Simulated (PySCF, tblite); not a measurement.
# C₅H₁₂O: protonation, NMR shifts, part 2 of 3

tblite 0.8.0 and PySCF 2.14.0. Atoms count from 0. Earlier steps stand in the parts before.

## (9) Optimising the geometry at PBE0-D3(BJ)/def2-SVP

This step treats C₅H₁₃O+, `CC[OH+]C(C)C`.

Job settings and geometry (Å):

```
{"job": {"xc": "PBE0", "basis": "def2-SVP", "d3": "d3bj", "grid": 1, "kind": "geom"}, "charge": 1, "multiplicity": 1}
C      2.729881     0.326937    -0.306912
C      1.482043    -0.194830     0.370949
O      0.326410     0.488869    -0.218165
C     -1.038803     0.128724     0.269943
C     -1.966320     1.167177    -0.328425
C     -1.405421    -1.288169    -0.113501
H      2.804528     1.406407    -0.203779
H      2.747857     0.064535    -1.362669
H      3.603445    -0.116650     0.162085
H      1.470563     0.060352     1.432032
H      1.386050    -1.276165     0.250368
H     -0.976398     0.245022     1.354807
H     -2.052805     1.046621    -1.405884
H     -1.617566     2.172584    -0.107494
H     -2.957297     1.056525     0.101098
H     -0.758033    -2.025326     0.354030
H     -2.417832    -1.489568     0.225094
H     -1.387367    -1.422689    -1.193615
H      0.348735     0.359924    -1.190537
```

What it wrote:

```text
step   0  E = -272.79263813  max force = 0.023767
step   1  E = -272.79584688  max force = 0.006259
step   2  E = -272.79600580  max force = 0.001239
step   3  E = -272.79602504  max force = 0.000461
step   4  E = -272.79602839  max force = 0.000301
optimisation converged
```

Run time: 29 s. Hardware: 1 thread of Intel Xeon 6975P-C, shared host; peak memory 0.62 GiB.

Relaxation path:

```
step  energy from step 0 (eV)  largest force component (eV/Å)
   0                   0.0000                          1.2221
   1                  -0.0873                          0.3219
   2                  -0.0916                          0.0637
   3                  -0.0922                          0.0237
   4                  -0.0923                          0.0155
```

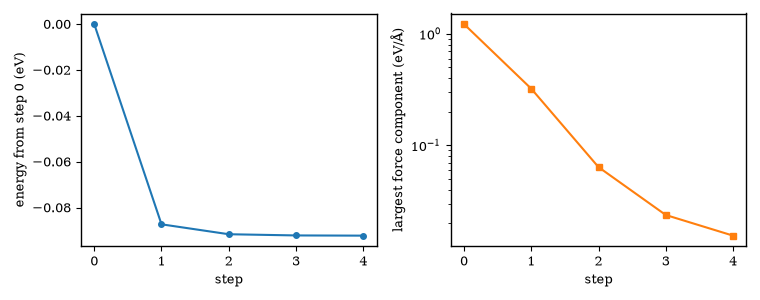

Energy and largest force along the relaxation.

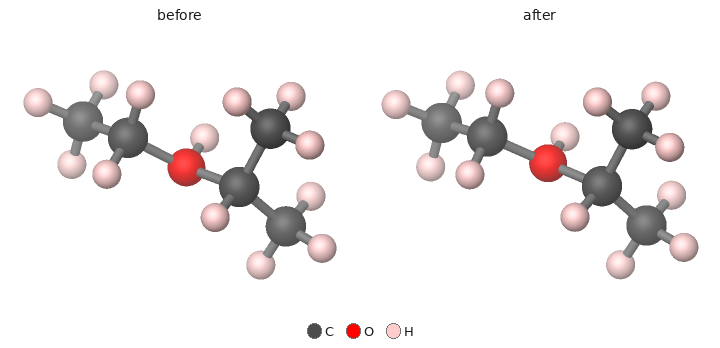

The geometry before (left) and after (right).

Distances of close pairs at the start and the end, largest changes first:

```
  bond  before (Å)  after (Å)  change (Å)
 O2–C3       1.494      1.520      +0.026
 C1–O2       1.466      1.482      +0.016
C4–H12       1.088      1.102      +0.014
C4–H14       1.086      1.100      +0.014
 C0–H8       1.086      1.100      +0.014
C5–H16       1.086      1.100      +0.014
 C0–C1       1.513      1.499      -0.014
 C0–H7       1.088      1.101      +0.013
```

The next job starts from the end point, and lists it.

```
                         at the end point                value
  point group (found at 0.08 Å tolerance)                   C1
rotational constants (GHz, main isotopes)  6.536, 1.817, 1.550
```

## (10) Harmonic vibrations (C5H13O+): PBE0-D3(BJ)/def2-SVP

Job settings and geometry (Å):

```
{"job": {"xc": "PBE0", "basis": "def2-SVP", "d3": "d3bj", "grid": 2, "kind": "hessian"}, "charge": 1, "multiplicity": 1}
C      2.749918     0.350967    -0.269042
C      1.512177    -0.209458     0.364954
O      0.326972     0.417267    -0.266708
C     -1.075102     0.118299     0.237037
C     -1.955458     1.177079    -0.367812
C     -1.441803    -1.304608    -0.085892
H      2.810952     1.441351    -0.148306
H      2.822402     0.091382    -1.336785
H      3.623476    -0.095598     0.228321
H      1.412967     0.059443     1.424269
H      1.415406    -1.297640     0.246063
H     -0.950094     0.275670     1.317991
H     -2.038267     1.065324    -1.460742
H     -1.598264     2.187076    -0.125759
H     -2.968081     1.067347     0.046337
H     -0.763277    -2.036069     0.374150
H     -2.446165    -1.500705     0.317505
H     -1.488225    -1.476821    -1.172631
H      0.371093     0.376096    -1.239991
```

What it wrote:

```text
coarse grid: 14576 points
cycle   1  E = -272.7064922160  dE =  6.000e-01  |g| = 4.189e-01  |ddm| = 3.959e+00
cycle   2  E = -272.7131202852  dE = -6.628e-03  |g| = 3.945e-01  |ddm| = 8.604e-01
cycle   3  E = -272.7489404930  dE = -3.582e-02  |g| = 4.623e-02  |ddm| = 3.554e-01
cycle   4  E = -272.7493103441  dE = -3.699e-04  |g| = 2.220e-02  |ddm| = 5.329e-02
cycle   5  E = -272.7494048973  dE = -9.455e-05  |g| = 6.105e-03  |ddm| = 1.976e-02
cycle   6  E = -272.7494116908  dE = -6.794e-06  |g| = 1.028e-03  |ddm| = 5.288e-03
final grid: 137088 points
cycle   7  E = -272.7959753391  dE = -3.674e-05  |g| = 1.149e-02  |ddm| = 3.241e-02
cycle   8  E = -272.7959539748  dE =  2.136e-05  |g| = 1.580e-02  |ddm| = 1.898e-02
cycle   9  E = -272.7960038862  dE = -4.991e-05  |g| = 1.483e-03  |ddm| = 1.058e-02
cycle  10  E = -272.7960043745  dE = -4.882e-07  |g| = 1.283e-04  |ddm| = 1.335e-03
cycle  11  E = -272.7960043782  dE = -3.699e-09  |g| = 2.350e-05  |ddm| = 1.659e-04
cycle  12  E = -272.7960043783  dE = -1.248e-10  |g| = 7.852e-06  |ddm| = 3.742e-05
cycle  13  E = -272.7960043783  dE = -1.353e-11  |g| = 1.684e-06  |ddm| = 7.977e-06
converged SCF energy = -272.7960043783

mode    cm-1
  1      25.2
  2      87.9
  3     169.9
  4     224.3
  5     257.4
  6     273.7
  7     313.6
  8     380.1
  9     430.2
 10     458.2
 11     609.3
 12     756.5
 13     820.3
 14     854.7
 15     904.0
 16     934.5
 17     938.4
 18    1004.0
 19    1073.4
 20    1134.7
 21    1153.1
 22    1184.6
 23    1205.5
 24    1275.6
 25    1329.1
 26    1354.4
 27    1384.0
 28    1405.1
 29    1407.8
 30    1415.7
 31    1423.3
 32    1445.6
 33    1457.2
 34    1459.6
 35    1470.8
 36    1477.1
 37    1478.8
 38    1493.1
 39    3068.2
 40    3070.6
 41    3070.8
 42    3120.5
 43    3141.1
 44    3167.4
 45    3168.1
 46    3174.3
 47    3182.9
 48    3187.6
 49    3191.5
 50    3206.4
 51    3724.5
ZPE 466.212  H(298)-E 491.244  G(298)-E 381.709 kJ/mol  S 367.38 J/(mol K)
```

Run time: 7.3 min. Hardware: 1 thread of Intel Xeon 6975P-C, shared host; peak memory 2.2 GiB.

Zero-point energy 466.21 kJ/mol (xTB gave 453.11).

## (11) Single point (C5H13O+): wB97X-D3(BJ)/def2-TZVP

Geometry: PBE0-D3(BJ)/def2-SVP.

The job, as its differences from that of step 10:

```diff
@@ -1,2 +1,2 @@
-{"job": {"xc": "PBE0", "basis": "def2-SVP", "d3": "d3bj", "grid": 2, "kind": "hessian"}, "charge": 1, "multiplicity": 1}
+{"job": {"kind": "sp", "xc": "wB97X", "basis": "def2-TZVP", "d3": "d3bj", "grid": 2}, "charge": 1, "multiplicity": 1}
 C      2.749918     0.350967    -0.269042
```

What it wrote:

```text
coarse grid: 14576 points
cycle   1  E = -273.5073624452  dE =  9.433e-01  |g| = 4.505e-01  |ddm| = 2.752e+00
cycle   2  E = -273.5446446349  dE = -3.728e-02  |g| = 2.898e-01  |ddm| = 6.277e-01
cycle   3  E = -273.5608849506  dE = -1.624e-02  |g| = 5.236e-02  |ddm| = 1.686e-01
cycle   4  E = -273.5613892390  dE = -5.043e-04  |g| = 2.740e-02  |ddm| = 6.292e-02
cycle   5  E = -273.5615218637  dE = -1.326e-04  |g| = 4.819e-03  |ddm| = 1.982e-02
cycle   6  E = -273.5615274678  dE = -5.604e-06  |g| = 1.156e-03  |ddm| = 7.249e-03
final grid: 137088 points
cycle   7  E = -273.5476413304  dE = -7.084e-05  |g| = 6.248e-03  |ddm| = 3.698e-02
cycle   8  E = -273.5476419718  dE = -6.414e-07  |g| = 6.281e-03  |ddm| = 6.229e-03
cycle   9  E = -273.5476482815  dE = -6.310e-06  |g| = 5.645e-04  |ddm| = 2.714e-03
cycle  10  E = -273.5476483403  dE = -5.884e-08  |g| = 2.271e-04  |ddm| = 6.603e-04
cycle  11  E = -273.5476483534  dE = -1.309e-08  |g| = 2.328e-05  |ddm| = 2.360e-04
cycle  12  E = -273.5476483537  dE = -3.197e-10  |g| = 5.696e-06  |ddm| = 7.169e-05
converged SCF energy = -273.5476483537
```

Wall time 15 s (1 thread of Intel Xeon 6975P-C, shared host); peak memory 1.1 GiB.

## (12) Single point (C5H12O): wB97X-D3(BJ)/def2-TZVP in water

Geometry: PBE0-D3(BJ)/def2-SVP.

Job settings and geometry (Å):

```
{"job": {"kind": "sp", "xc": "wB97X", "basis": "def2-TZVP", "d3": "d3bj", "grid": 2, "solvent": "water"}, "charge": 0, "multiplicity": 1}
C      2.678570     0.318321    -0.283692
C      1.404554    -0.189438     0.348939
O      0.316332     0.389962    -0.311609
C     -0.953200     0.107432     0.231720
C     -1.905876     1.146304    -0.325481
C     -1.406569    -1.311726    -0.083707
H      2.731853     1.414693    -0.212165
H      2.711951     0.045971    -1.348984
H      3.560768    -0.110319     0.214238
H      1.378569     0.069487     1.428795
H      1.370693    -1.296063     0.291270
H     -0.902563     0.225181     1.335859
H     -1.961597     1.057220    -1.421445
H     -1.550228     2.157996    -0.083739
H     -2.917140     1.017364     0.087208
H     -0.726273    -2.065284     0.339843
H     -2.408605    -1.500928     0.329809
H     -1.446413    -1.459609    -1.174214
```

What it wrote:

```text
final grid: 131712 points
cycle   1  E = -273.2175352459  dE = -5.311e-04  |g| = 1.648e-02  |ddm| = 1.129e-01
cycle   2  E = -273.2175762749  dE = -4.103e-05  |g| = 1.533e-02  |ddm| = 4.311e-02
cycle   3  E = -273.2176157040  dE = -3.943e-05  |g| = 2.369e-03  |ddm| = 1.085e-02
cycle   4  E = -273.2176181955  dE = -2.491e-06  |g| = 9.409e-04  |ddm| = 9.208e-03
cycle   5  E = -273.2176185827  dE = -3.872e-07  |g| = 2.281e-04  |ddm| = 4.055e-03
cycle   6  E = -273.2176186011  dE = -1.844e-08  |g| = 3.344e-05  |ddm| = 6.982e-04
cycle   7  E = -273.2176186020  dE = -9.240e-10  |g| = 7.533e-06  |ddm| = 2.628e-04
converged SCF energy = -273.2176186020
```

Wall time 13 s (1 thread of Intel Xeon 6975P-C, shared host); peak memory 1.4 GiB.

## (13) Single point (C₅H₁₃O+): wB97X-D3(BJ)/def2-TZVP in water

Geometry: PBE0-D3(BJ)/def2-SVP.

Job settings and geometry (Å):

```
{"job": {"kind": "sp", "xc": "wB97X", "basis": "def2-TZVP", "d3": "d3bj", "grid": 2, "solvent": "water"}, "charge": 1, "multiplicity": 1}
C      2.749918     0.350967    -0.269042
C      1.512177    -0.209458     0.364954
O      0.326972     0.417267    -0.266708
C     -1.075102     0.118299     0.237037
C     -1.955458     1.177079    -0.367812
C     -1.441803    -1.304608    -0.085892
H      2.810952     1.441351    -0.148306
H      2.822402     0.091382    -1.336785
H      3.623476    -0.095598     0.228321
H      1.412967     0.059443     1.424269
H      1.415406    -1.297640     0.246063
H     -0.950094     0.275670     1.317991
H     -2.038267     1.065324    -1.460742
H     -1.598264     2.187076    -0.125759
H     -2.968081     1.067347     0.046337
H     -0.763277    -2.036069     0.374150
H     -2.446165    -1.500705     0.317505
H     -1.488225    -1.476821    -1.172631
H      0.371093     0.376096    -1.239991
```

What it wrote:

```text
final grid: 137088 points
cycle   1  E = -273.6402097929  dE = -1.872e-03  |g| = 2.153e-02  |ddm| = 2.541e-01
cycle   2  E = -273.6403583799  dE = -1.486e-04  |g| = 1.270e-02  |ddm| = 6.663e-02
cycle   3  E = -273.6403947441  dE = -3.636e-05  |g| = 4.265e-03  |ddm| = 1.456e-02
cycle   4  E = -273.6404004113  dE = -5.667e-06  |g| = 1.837e-03  |ddm| = 1.040e-02
cycle   5  E = -273.6404012902  dE = -8.789e-07  |g| = 4.220e-04  |ddm| = 3.759e-03
cycle   6  E = -273.6404013399  dE = -4.972e-08  |g| = 6.815e-05  |ddm| = 6.886e-04
cycle   7  E = -273.6404013423  dE = -2.429e-09  |g| = 2.882e-05  |ddm| = 2.696e-04
converged SCF energy = -273.6404013423
```

It took 14 s on 1 thread of Intel Xeon 6975P-C, shared host; peak memory 1.4 GiB.

## (14) Single point (C₅H₁₂O): wB97X-D3(BJ)/def2-TZVP in benzonitrile

Geometry: PBE0-D3(BJ)/def2-SVP.

Job settings and geometry (Å):

```
{"job": {"kind": "sp", "xc": "wB97X", "basis": "def2-TZVP", "d3": "d3bj", "grid": 2, "solvent": "benzonitrile"}, "charge": 0, "multiplicity": 1}
C      2.678570     0.318321    -0.283692
C      1.404554    -0.189438     0.348939
O      0.316332     0.389962    -0.311609
C     -0.953200     0.107432     0.231720
C     -1.905876     1.146304    -0.325481
C     -1.406569    -1.311726    -0.083707
H      2.731853     1.414693    -0.212165
H      2.711951     0.045971    -1.348984
H      3.560768    -0.110319     0.214238
H      1.378569     0.069487     1.428795
H      1.370693    -1.296063     0.291270
H     -0.902563     0.225181     1.335859
H     -1.961597     1.057220    -1.421445
H     -1.550228     2.157996    -0.083739
H     -2.917140     1.017364     0.087208
H     -0.726273    -2.065284     0.339843
H     -2.408605    -1.500928     0.329809
H     -1.446413    -1.459609    -1.174214
```

What it wrote:

```text
final grid: 131712 points
cycle   1  E = -273.2173142596  dE = -4.783e-04  |g| = 1.579e-02  |ddm| = 1.079e-01
cycle   2  E = -273.2173496201  dE = -3.536e-05  |g| = 1.480e-02  |ddm| = 4.035e-02
cycle   3  E = -273.2173862114  dE = -3.659e-05  |g| = 2.201e-03  |ddm| = 1.034e-02
cycle   4  E = -273.2173882762  dE = -2.065e-06  |g| = 8.745e-04  |ddm| = 8.294e-03
cycle   5  E = -273.2173886071  dE = -3.309e-07  |g| = 2.147e-04  |ddm| = 3.756e-03
cycle   6  E = -273.2173886232  dE = -1.618e-08  |g| = 3.073e-05  |ddm| = 6.537e-04
cycle   7  E = -273.2173886240  dE = -7.736e-10  |g| = 6.944e-06  |ddm| = 2.409e-04
converged SCF energy = -273.2173886240
```

Run time: 12 s. Hardware: 1 thread of Intel Xeon 6975P-C, shared host; peak memory 1.4 GiB.

## (15) Single point (C5H13O+): wB97X-D3(BJ)/def2-TZVP in benzonitrile

Geometry: PBE0-D3(BJ)/def2-SVP.

Job settings and geometry (Å):

```
{"job": {"kind": "sp", "xc": "wB97X", "basis": "def2-TZVP", "d3": "d3bj", "grid": 2, "solvent": "benzonitrile"}, "charge": 1, "multiplicity": 1}
C      2.749918     0.350967    -0.269042
C      1.512177    -0.209458     0.364954
O      0.326972     0.417267    -0.266708
C     -1.075102     0.118299     0.237037
C     -1.955458     1.177079    -0.367812
C     -1.441803    -1.304608    -0.085892
H      2.810952     1.441351    -0.148306
H      2.822402     0.091382    -1.336785
H      3.623476    -0.095598     0.228321
H      1.412967     0.059443     1.424269
H      1.415406    -1.297640     0.246063
H     -0.950094     0.275670     1.317991
H     -2.038267     1.065324    -1.460742
H     -1.598264     2.187076    -0.125759
H     -2.968081     1.067347     0.046337
H     -0.763277    -2.036069     0.374150
H     -2.446165    -1.500705     0.317505
H     -1.488225    -1.476821    -1.172631
H      0.371093     0.376096    -1.239991
```

What it wrote:

```text
final grid: 137088 points
cycle   1  E = -273.6375794194  dE = -1.716e-03  |g| = 2.072e-02  |ddm| = 2.445e-01
cycle   2  E = -273.6377128403  dE = -1.334e-04  |g| = 1.234e-02  |ddm| = 6.269e-02
cycle   3  E = -273.6377467368  dE = -3.390e-05  |g| = 4.031e-03  |ddm| = 1.370e-02
cycle   4  E = -273.6377516793  dE = -4.943e-06  |g| = 1.745e-03  |ddm| = 9.565e-03
cycle   5  E = -273.6377524700  dE = -7.907e-07  |g| = 4.018e-04  |ddm| = 3.556e-03
cycle   6  E = -273.6377525148  dE = -4.481e-08  |g| = 6.418e-05  |ddm| = 6.474e-04
cycle   7  E = -273.6377525170  dE = -2.128e-09  |g| = 2.719e-05  |ddm| = 2.492e-04
converged SCF energy = -273.6377525170
```

Run time: 14 s. Hardware: 1 thread of Intel Xeon 6975P-C, shared host; peak memory 1.4 GiB.

## (16) Protonation: wB97X-D3(BJ)/def2-TZVP

This step combines the energies above: geometries from PBE0-D3(BJ)/def2-SVP, zero-point and thermal terms from PBE0-D3(BJ)/def2-SVP.

Job settings and geometry (Å):

```
{"job": {"kind": "pa", "geom": {"xc": "PBE0", "basis": "def2-SVP", "d3": "d3bj", "grid": 1}, "hess": 1, "level": {"xc": "wB97X", "basis": "def2-TZVP", "d3": "d3bj", "solvents": ["water", "benzonitrile"]}}, "charge": 0, "multiplicity": 1}
C      2.678570     0.318321    -0.283692
C      1.404554    -0.189438     0.348939
O      0.316332     0.389962    -0.311609
C     -0.953200     0.107432     0.231720
C     -1.905876     1.146304    -0.325481
C     -1.406569    -1.311726    -0.083707
H      2.731853     1.414693    -0.212165
H      2.711951     0.045971    -1.348984
H      3.560768    -0.110319     0.214238
H      1.378569     0.069487     1.428795
H      1.370693    -1.296063     0.291270
H     -0.902563     0.225181     1.335859
H     -1.961597     1.057220    -1.421445
H     -1.550228     2.157996    -0.083739
H     -2.917140     1.017364     0.087208
H     -0.726273    -2.065284     0.339843
H     -2.408605    -1.500928     0.329809
H     -1.446413    -1.459609    -1.174214
```

Output (the driver's rows laid out field by field):

```text
protonation site by site, wB97X-D3(BJ)/def2-TZVP // PBE0-D3(BJ)/def2-SVP

row 1
  formula                 C5H13O
  charge                  1
  multiplicity            1
  smiles                  CC[OH+]C(C)C
  kept                    yes
  pieces                  1
  point_group             C1
  atom                    2
  element                 O
  electronic              878.55
  enthalpy                849.99
  free_energy             820.1
  solution                water 1051.57, benzonitrile 1045.22
  share_gas               1.0
  share_solution          water 1.0, benzonitrile 1.0
```

Run time: 16 min. Hardware: 1 thread of Intel Xeon 6975P-C, shared host; peak memory 1.4 GiB.

Energy given off on adding a proton (kJ/mol, gas phase, 298 K for the thermal columns):

```
site       product  electronic  enthalpy  free energy
  O2  CC[OH+]C(C)C       878.5     850.0        820.1
```

Free energies in a continuum (kJ/mol, same sign; the bare proton is left unsolvated, so these are no solution acidities or basicities): benzonitrile: O2 1045.2; water: O2 1051.6.

## (17) NMR shifts: GIAO PBE0/pcSseg-1

The job, as its differences from that of step 16:

```diff
@@ -1,2 +1,2 @@
-{"job": {"kind": "pa", "geom": {"xc": "PBE0", "basis": "def2-SVP", "d3": "d3bj", "grid": 1}, "hess": 1, "level": {"xc": "wB97X", "basis": "def2-TZVP", "d3": "d3bj", "solvents": ["water", "benzonitrile"]}}, "charge": 0, "multiplicity": 1}
+{"job": {"kind": "nmr", "xc": "PBE0", "basis": "pcSseg-1", "pop": false}, "charge": 0, "multiplicity": 1}
 C      2.678570     0.318321    -0.283692
```

With the program's defaults for keys left out, this is: GIAO PBE0/pcSseg-1 NMR shielding, non-relativistic, gas phase.

What it wrote:

```text
coarse grid: 13960 points
cycle   1  E = -272.4872624866  dE =  4.321e-01  |g| = 6.172e-01  |ddm| = 3.404e+00
cycle   2  E = -272.4217566061  dE =  6.551e-02  |g| = 8.619e-01  |ddm| = 1.362e+00
cycle   3  E = -272.5663002742  dE = -1.445e-01  |g| = 9.988e-02  |ddm| = 9.089e-01
cycle   4  E = -272.5680577658  dE = -1.757e-03  |g| = 3.148e-02  |ddm| = 8.419e-02
cycle   5  E = -272.5682786152  dE = -2.208e-04  |g| = 3.248e-03  |ddm| = 2.533e-02
cycle   6  E = -272.5682807262  dE = -2.111e-06  |g| = 7.294e-04  |ddm| = 3.559e-03
final grid: 131712 points
cycle   7  E = -272.6159947212  dE = -3.523e-05  |g| = 1.183e-02  |ddm| = 2.630e-02
cycle   8  E = -272.6159737935  dE =  2.093e-05  |g| = 1.605e-02  |ddm| = 1.773e-02
cycle   9  E = -272.6160237037  dE = -4.991e-05  |g| = 1.537e-03  |ddm| = 1.039e-02
cycle  10  E = -272.6160242073  dE = -5.036e-07  |g| = 1.206e-04  |ddm| = 1.538e-03
cycle  11  E = -272.6160242103  dE = -2.968e-09  |g| = 3.948e-05  |ddm| = 1.612e-04
cycle  12  E = -272.6160242106  dE = -3.073e-10  |g| = 1.649e-05  |ddm| = 4.819e-05
converged SCF energy = -272.6160242106

GIAO shielding tensors (ppm)
atom      isotropic    diamagn.    paramagn.     s11        s22        s33       span
  0 C      166.620     246.281     -79.661    151.790    164.206    183.864     32.074
  1 C      119.388     245.822    -126.434     86.114    106.864    165.186     79.071
  2 O      258.393     401.194    -142.801    216.813    257.822    300.543     83.730
  3 C      111.782     242.991    -131.209     88.516     89.859    156.971     68.455
  4 C      158.881     247.148     -88.267    139.579    152.363    184.700     45.120
  5 C      164.478     249.302     -84.824    144.397    162.913    186.124     41.727
  6 H       29.885      29.183       0.701     26.012     28.242     35.400      9.388
  7 H       29.938      29.364       0.574     25.981     28.393     35.439      9.457
  8 H       30.315      27.375       2.939     26.410     27.432     37.102     10.692
  9 H       28.324      31.657      -3.333     24.274     27.658     33.039      8.765
 10 H       27.679      32.173      -4.494     22.338     28.828     31.873      9.534
 11 H       28.071      32.435      -4.364     26.012     26.961     31.238      5.226
 12 H       30.117      30.089       0.028     27.280     28.321     34.749      7.470
 13 H       29.861      29.937      -0.076     25.808     27.843     35.931     10.122
 14 H       30.426      29.032       1.394     26.317     28.205     36.757     10.440
 15 H       29.501      31.328      -1.828     24.523     29.111     34.868     10.345
 16 H       30.539      29.852       0.686     26.536     28.217     36.862     10.326
 17 H       30.579      30.799      -0.220     27.772     28.221     35.743      7.971
```

It took 11 s on 1 thread of Intel Xeon 6975P-C, shared host; peak memory 0.97 GiB.

The references, computed at this level on geometries of the same kind, shield at (ppm): 1H TMS 31.27, 13C TMS 184.4, 17O H2O 334.6. Their shielding less the atom's gives the shift. The references are single molecules in the gas phase, so shifts against H2O, NH3, PH3, H3PO4 or CFCl3 are not on the usual liquid scales and can be off by tens of ppm. Atoms listed in one row are averaged.

```
                       atoms                         environment  σ (ppm)  δ (ppm)  δ scaled to CDCl3
                          C3                  sp3 CH bonded to O    111.8     72.6               70.0
                          C1                 sp3 CH2 bonded to O    119.4     65.0               62.6
                      C4, C5                       methyl carbon    161.7     22.7               21.6
                          C0                       methyl carbon    166.6     17.8               16.8
                     H9, H10  hydrogen on an sp3 CH2 bonded to O    28.00     3.27               3.31
                         H11   hydrogen on an sp3 CH bonded to O    28.07     3.20               3.25
                  H6, H7, H8         hydrogen on a methyl carbon    30.05     1.22               1.37
H12, H13, H14, H15, H16, H17         hydrogen on a methyl carbon    30.17     1.10               1.26
                          O2                        ether oxygen    258.4     76.2                  –
```

The scaled column applies a straight-line fit of computed shieldings to shifts measured in CDCl3 (root-mean-square error 0.21 ppm for H, 2.0 ppm for C).

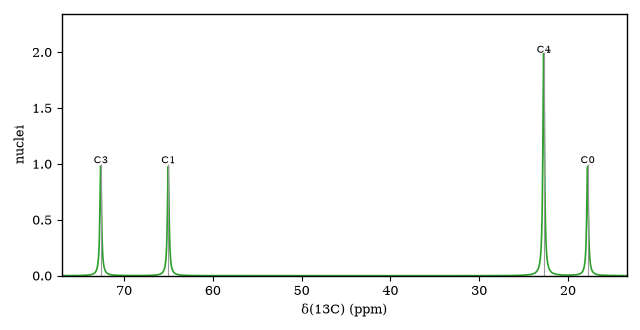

13C lines at the computed shifts, without couplings. Lines are broadened to a width of 0.22 ppm (Lorentzian).

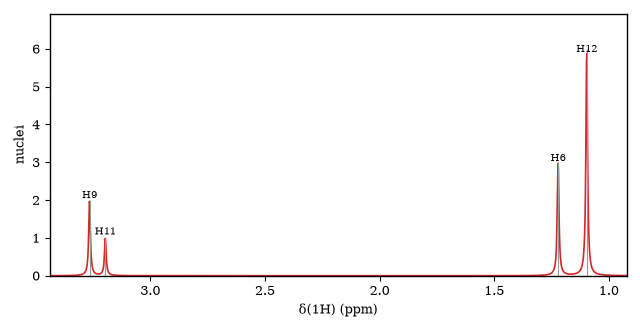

1H lines at the computed shifts, without couplings. Lines are broadened to a width of 0.01 ppm (Lorentzian).

(Part 2 of 3 ends here.)
